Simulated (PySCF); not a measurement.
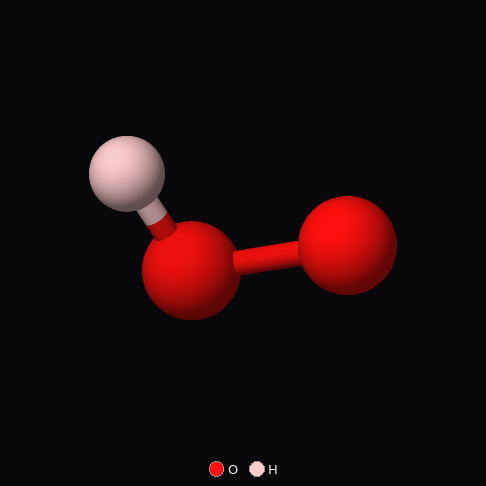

State: neutral, doublet. The computed structure is the end point of a PBE0-D3(BJ)/def2-SVP optimisation. No frequency run is at hand to confirm it as a minimum. Method: UHF, IGLO-III on O, pcH-1 on H, non-relativistic (PySCF 2.14.0).

Q: Give the ⟨S²⟩ of the determinant at this level.

A: 0.763.

Q: What is the isotropic g value?

A: 2.01648.

The run warned: orbitally degenerate or nearly so: second-order g, spin-orbit hyperfine and D do not apply.

Timing: the PySCF run behind this (3 atoms in its input) took 2 s on one thread (processor not recorded).
